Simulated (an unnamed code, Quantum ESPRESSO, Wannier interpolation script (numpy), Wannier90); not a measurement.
**honeycomb sheet of PBi: intrinsic spin Hall effect**

How well does honeycomb sheet of PBi turn a charge current into a spin current?

Main program and level: unnamed code; PBE, plane waves, spinors with spin–orbit coupling; Wannier interpolation.

## (1) Set-up

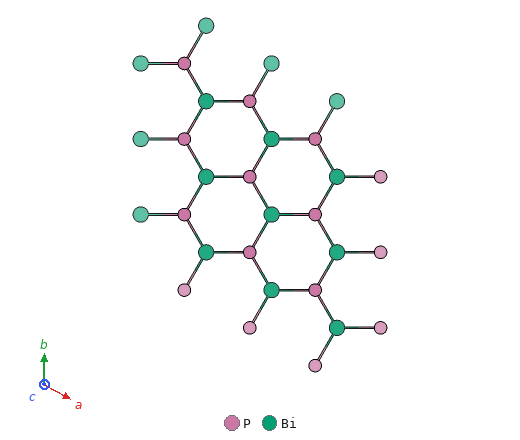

The cell as given, from above (phosphorus pink, bismuth teal). 3×3×1 cells are drawn. Some periodic images of atoms are drawn too.

The cell holds 2 atoms: 1 P and 1 Bi. Its edges and angles: a = 3.692 Å, b = 3.692 Å, c = 14.400 Å, α = 90.0°, β = 90.0°, γ = 120.0°. own sheet built from covalent radii, 13 A of vacuum; start for a relaxation. Vacuum lies along c.

 

## (2) Coarse relaxation

The built sheet is only a guess, so atoms and in-plane cell are relaxed first, cheaply: no spin–orbit coupling and a coarse mesh. The height of the cell is held.

input.yaml reads:

```yaml
crystal:
  lattice:
    - [3.691544, 0.0, 0.0]
    - [-1.845772, 3.196971, 0.0]
    - [0.0, 0.0, 14.4]
  atoms:
    - { symbol: P, position: [0.33333333, 0.66666667, 0.54861111] }
    - { symbol: Bi, position: [0.66666667, 0.33333333, 0.45138889] }
kpoints:
  mp_grid: { grid: [5, 5, 1] }
scf:
  occupations: { method: fermi_dirac, width: 0.05 }
  max_iter: 100
hamiltonian:
  xc: pbe
relax:
  adjacent_minimum: "off"
  f_tol: 0.05
  max_steps: 40
  cell: { fix: [c, alpha, beta] }
```

Started as:

```bash
> dft run input.yaml --threads 4 --pin off --max-ram 10240MiB --backend cpu --events-out ev --progress --plain --runs-dir out
```

Numbers of over 12 decimals in the logs are rounded to 6 here.

Output:

```text
Engine: dft, x86_64-unknown-linux-gnu
Pseudopotentials: kind: paw
Pseudopotential: P, paw, valence charge 5, recommended cutoff 420 eV (normal), P.paw
Pseudopotential: Bi, paw, valence charge 15, recommended cutoff 420 eV (normal), Bi.paw
Functional definition: PBE
  parameter kappa = 0.804
  parameter beta = 0.066725
  exchange = pbe_x(kappa = kappa, mu = beta*pi^2/3)
[...]
--- Relaxed structure (5 steps of the walk, 5 accepted, 1 SCFs on fresh bases) ---
  F+E_penalty+E_count = -13151.73700718 eV   max|allowed force component| = 2.310e-3 eV/Å   (the final SCF, on the basis selected at the relaxed cell)
  cell:  # Å, volume = 188.8040 Å³
    - [3.890981, 0.0, 0]
    - [-1.945490, 3.369688, 0]
    - [0, 0, 14.4]
  atoms:
    - { symbol: P, position: [0.333333, 0.666667, 0.551055] }
    - { symbol: Bi, position: [0.666667, 0.333333, 0.448945] }
[key lines of the parts left out:]
SCF converged after 8 iterations
Free energy (F): -13151.737007 eV
Fermi energy:    -0.619315 eV
P = ⅓ Tr σ = -0.0027 GPa (-0.027 kbar)
```

Wall time 4 s (4 threads of Intel Xeon Platinum 8375C at 2.90GHz (Ice Lake), shared host); peak memory 0.47 GiB.

Step by step:

```csv
step,energy less that of the first step (eV),largest force component (eV/Å),pressure (GPa),volume (Å³)
1,0.0000,1.7413,3.06,169.95
2,-0.1205,1.4163,-0.85,183.99
3,-0.2302,0.0421,-0.29,193.31
4,-0.2358,0.0147,-0.08,189.79
5,-0.2362,0.0017,-0.01,188.80
6*,-0.2377,0.0023,0.00,188.80
```

Relaxation steps marked * repeat the geometry before them on a plane-wave basis chosen anew for their cell, so energy and pressure can jump there.

Forces are held to the 6 operations that the run works with; a distortion that breaks them can't arise in this run.

```csv
cell as run,before,after,change
a (Å),3.692,3.891,+5.4 %
b (Å),3.692,3.891,+5.4 %
```

The atoms that moved most (Å, along periodic axes as changes of fractional coordinates times the final cell, across vacuum about the mean position):

```csv
atom,dx,dy,dz,length
P1,0.000,0.000,0.035,0.035
Bi2,0.000,0.000,-0.035,0.035
```

The relaxed structure:

```
P Bi
1.0
     3.89098    0.00000    0.00000
    -1.94549    3.36969    0.00000
     0.00000    0.00000   14.40000
P Bi
1 1
Direct
  0.33333 0.66667 0.55106
  0.66667 0.33333 0.44894
```

## (3) Relaxation

A finer mesh and a tighter force limit carry the relaxation on; a new start also renews the basis for the changed cell.

input.yaml reads:

```yaml
crystal:
  lattice:
    - [3.8909805874, 0.0, 0.0]
    - [-1.9454902937, 3.3696880343, 0.0]
    - [0.0, 0.0, 14.4]
  atoms:
    - { symbol: P, position: [0.3333333333, 0.6666666667, 0.5510554843] }
    - { symbol: Bi, position: [0.6666666667, 0.3333333333, 0.4489445157] }
kpoints:
  mp_grid: { grid: [7, 7, 1] }
scf:
  occupations: { method: fermi_dirac, width: 0.05 }
  max_iter: 100
hamiltonian:
  xc: pbe
relax:
  adjacent_minimum: "off"
  f_tol: 0.01
  max_steps: 60
  cell: { fix: [c, alpha, beta] }
```

Output:

```text
[...]
Crystal: 2 atoms, lattice volume = 188.804 Å³
Basis set: ecut = 420 eV, 3733 PW (Γ), exchange–correlation on 54×54×200 points (8 copies of the dense FFT grid, shifted against one another)
Bands: 14, of which v1, the nominal top of the filled ones, is band 10 counted from 1 (9 counted from 0)
Symmetry: 6 space group operations
[...]
k-points: 8 of 49 (time reversal used)
[...]
-0.000000       0.006824       0.000000
        0.000000       0.000000      -0.003833
  P = ⅓ Tr σ = 0.0033 GPa (0.033 kbar)
--- Relaxed structure (3 steps of the walk, 3 accepted, 1 SCFs on fresh bases) ---
[...]
cell:  # Å, volume = 188.0403 Å³
    - [3.883103, 0.0, 0]
    - [-1.941552, 3.362866, 0]
    - [0, 0, 14.4]
  atoms:
    - { symbol: P, position: [0.333333, 0.666667, 0.551162] }
    - { symbol: Bi, position: [0.666667, 0.333333, 0.448838] }
[key lines of the parts left out:]
SCF converged after 6 iterations
Free energy (F): -13151.771478 eV
Fermi energy:    -0.599556 eV
```

It took 2.1 s on 4 threads; peak memory 0.48 GiB.

Step by step:

```csv
step,energy less that of the first step (eV),largest force component (eV/Å),pressure (GPa),volume (Å³)
1,0.0000,0.0072,-0.04,188.80
2,-0.0001,0.0413,-0.03,188.02
3,-0.0002,0.0044,0.00,188.04
4*,-0.0001,0.0044,0.00,188.04
```

Relaxation steps marked * repeat the geometry before them on a plane-wave basis chosen anew for their cell, so energy and pressure can jump there.

Forces are held to the 6 operations that the run works with; a distortion that breaks them can't arise in this run.

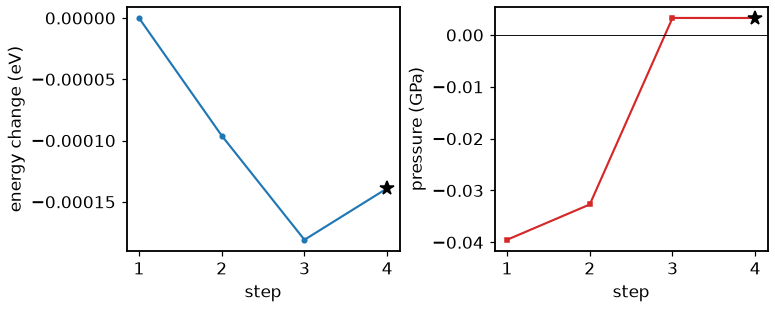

Energy and pressure along the relaxation. Stars mark steps on a basis chosen anew.

```csv
cell as run,before,after,change
a (Å),3.891,3.883,-0.2 %
b (Å),3.891,3.883,-0.2 %
```

The relaxed structure:

```cif
data_structure
_symmetry_space_group_name_H-M 'P 1'
_symmetry_Int_Tables_number 1
_cell_length_a 3.8831
_cell_length_b 3.8831
_cell_length_c 14.4000
_cell_angle_alpha 90.000
_cell_angle_beta 90.000
_cell_angle_gamma 120.000
_cell_volume 188.04
loop_
_atom_site_label
_atom_site_type_symbol
_atom_site_fract_x
_atom_site_fract_y
_atom_site_fract_z
_atom_site_occupancy
P1 P 0.33333 0.66667 0.55116 1
Bi2 Bi 0.66667 0.33333 0.44884 1
```

The relaxations use PAW potentials, the runs below norm-conserving ones.

## (4) SCF on spinors

Without spin–orbit coupling the spin Hall conductivity of a non-magnetic crystal vanishes, so the run uses two-component states. It also sets the energy scale for the windows of the Wannier step. A path through the zone is solved too, as a test for the model.

input.yaml reads:

```yaml
crystal:
  lattice:
    - [3.8831031425, 0.0, 0.0]
    - [-1.9415515712, 3.3628659669, 0.0]
    - [0.0, 0.0, 14.4]
  atoms:
    - { symbol: P, position: [0.3333333333, 0.6666666667, 0.5511622607] }
    - { symbol: Bi, position: [0.6666666667, 0.3333333333, 0.4488377393] }
kpoints:
  mp_grid: { grid: [6, 6, 1] }
  band_path:
    path:
      - [0.0, 0.0, 0.0]
      - [0.5, 0.0, 0.0]
      - [0.3333333333, 0.3333333333, 0.0]
      - [0.0, 0.0, 0.0]
    npoints: 15
scf:
  occupations: { method: fermi_dirac, width: 0.05 }
  n_extra_bands: 8
  max_iter: 120
hamiltonian:
  xc: pbe
  pseudopotentials: { kind: nc_fr }
magnetization:
  noncollinear: true
  spin_orbit: true
basis:
  ecutwfc: 720.0
output:
  write_bands: true
  eigenvalues: true
checkpoint:
  write: ck
```

Output:

```text
Warning: basis.ecutwfc = 720 eV is below the records' recommended 897.975746 eV, and the density's cutoff is lower with it unless basis.ecutrho_ratio is high enough to keep the records' density cutoff: compare with a run at a higher cutoff
[...]
non-collinear run that drives no moment, with spin-orbit: no starting moment large enough to seed its density (crystal.atoms[].spin), no starting occupations that ask for one, no magnetisation constraint and no magnetic field, so the semilocal B_xc is pinned to zero
Crystal: 2 atoms, lattice volume = 188.040 Å³
Basis set: ecut = 720 eV, 8301 PW (Γ)
Bands: 28, of which v1, the nominal top of the filled ones, is band 20 counted from 1 (19 counted from 0)
Symmetry: 6 space group operations + 6 with time reversal
[...]
k-points: 7 of 36 (time reversal used)
Projection manifold: j_resolved (fully-relativistic pseudo-atomic orbitals)
[...]
SCF iter   1: F=—  HF=-2409.906038 eV  |F-HF|=—  |Δ(HF+E_count)|=         —  Δρ=1.78e-2  dr2=2.03e0  dr2_m=0.00e0 (ungated)  ethr=3.10e-3  |M|=0.00e0 ∫|m|=0.00e0 μB  |m|>n=0.0e0 m-floor=0.0e0 τ_xc=0.0e0  β_m=0.30  ⟨swp⟩=13.3  Hψ=1486  notcnv=0  defer=4
[...]
SCF iter   8: F=-2409.568097 eV  HF=-2409.568097 eV  |F-HF|=2.95e-8  |Δ(HF+E_count)|=   3.22e-7  Δρ=7.32e-6  dr2=5.17e-8  dr2_m=0.00e0 (ungated)  ethr=5.00e-10  |M|=0.00e0 ∫|m|=0.00e0 μB  |m|>n=0.0e0 m-floor=0.0e0 τ_xc=0.0e0  ⟨swp⟩=14.7  Hψ=974  notcnv=0
SCF 1 converged in 8 iterations: F = -2409.568097 eV  dr2 = 5.17e-8
NSCF: frozen V_eff on 46 k-points
SCF converged after 8 iterations
Magnetization: |M| = 0.0000 μB,  M = (+0.0000, +0.0000, +0.0000) μB
Absolute magnetization: 0.0000 μB (∫|m|)
  site 0: m = (+0.0000, +0.0000, +0.0000) μB, |m| = 0.0000 μB  (R = 1.11 Å)
  site 1: m = (+0.0000, +0.0000, +0.0000) μB, |m| = 0.0000 μB  (R = 1.11 Å)
Free energy (F): -2409.568097 eV
[...]
Internal energy: -2409.568096 eV  (E = F + TS)
E sigma→0 (E₀):  -2409.568096 eV
Entropy (-TS):   -0.000001 eV (-0.000 meV/atom)
Fermi energy:    -0.549105 eV
[...]
--- Band table (eV; the first three rows and the last of 7) ---
  k-point 0: bands = [... 16 lower, -1.3205, -1.3205, -1.1114, -1.1114, 0.0909, 0.0909, 1.7098, 1.7098, ... 4 higher]
  k-point 1: bands = [... 16 lower, -2.1628, -1.8468, -1.4491, -1.4053, 0.5653, 0.7590, 1.6178, 2.3313, ... 4 higher]
  k-point 2: bands = [... 16 lower, -2.8468, -2.5430, -1.9439, -1.7355, 0.0782, 0.4373, 1.8780, 2.4860, ... 4 higher]
  k-point 6: bands = [... 16 lower, -3.6117, -2.8627, -2.8338, -2.6873, 0.4512, 0.9195, 2.0501, 2.7398, ... 4 higher]
```

Elapsed: 12 s, on 4 threads; peak memory 1.2 GiB.

Numbers from this step:

* Fermi energy: -0.5491 eV
* gap, the smaller of mesh and path: 1.178 eV

The run, held to time reversal, converged; its Fermi energy lies at -0.55 eV on this program's zero.

The cutoff lies under the one recommended for these potentials, to save time; total energies need not be converged at it.

## (5) Topological invariants

The run restarts from the converged density, follows the filled states over planes of the zone, and reads parities where the symmetry of the state allows it.

input.yaml, the sections that differ from step 4:

```yaml
kpoints:
  mp_grid: { grid: [6, 6, 1] }
checkpoint:
  read: ck
output:
  topological_invariants: true
# crystal, scf, hamiltonian, magnetization, basis: as in step 4
```

Output:

```text
[...]
Crystal: 2 atoms, lattice volume = 188.040 Å³
Basis set: ecut = 720 eV, 8301 PW (Γ)
Bands: 28, of which v1, the nominal top of the filled ones, is band 20 counted from 1 (19 counted from 0)
Symmetry: 6 space group operations + 6 with time reversal
[...]
k-points: 7 of 36 (time reversal used)
[...]
--- Topological invariants of the lowest 20 bands, as many as the electrons (of this functional, at the state reached) ---
  two sampled axes: the sheet's index is ν = 0
  bands 20 and 21 are separated throughout the plane, as estimated from the states at the SCF's k-points
  smallest direct gap kept (no minimum is searched for): 1.2023 eV, known to 7.9e-4 eV, at k = (0.0000, 0.0000, 0.0000) in reciprocal vectors
  plane       ν
  k3 = 0      0
[key lines of the parts left out:]
Converged-ψ floor refinement (derivative, response, wavefunction or occupation consumer): ⟨swp⟩=7.0  Hψ=1678  notcnv=0
SCF converged after 3 iterations
Magnetization: |M| = 0.0000 μB,  M = (+0.0000, +0.0000, +0.0000) μB
Free energy (F): -2409.568097 eV
Fermi energy:    -0.549195 eV
```

Wall time 8.6 s (4 threads); peak memory 1.2 GiB.

Planes of the zone:

```csv
normal,place,result
b3,centre,ν = 0
```

The Z₂ index is 0: no edge states are protected by time reversal.

[end of part 1 of 2]

[Logs and program files are shortened in this print: banners, set-up blocks, solver, clock and traceback lines can be left out without a mark of their own.]

[Logs are printed without paths, hosts, clocks, repeated set-up lines and the standing remarks that a program may print on its own settings, such as how far it seeks lower states.]

[Hosts, paths, dates, database ids (printed as entryN), source tags and the programs' standing remarks are cut or masked in the printed files.]

[Where a cell is said to come from a database of computed structures, the database is the Materials Project.]

[Lattice constants of own cells that a recipe calls measured were typed without a cited source.]

[This study's Quantum ESPRESSO runs used version 7.5.]
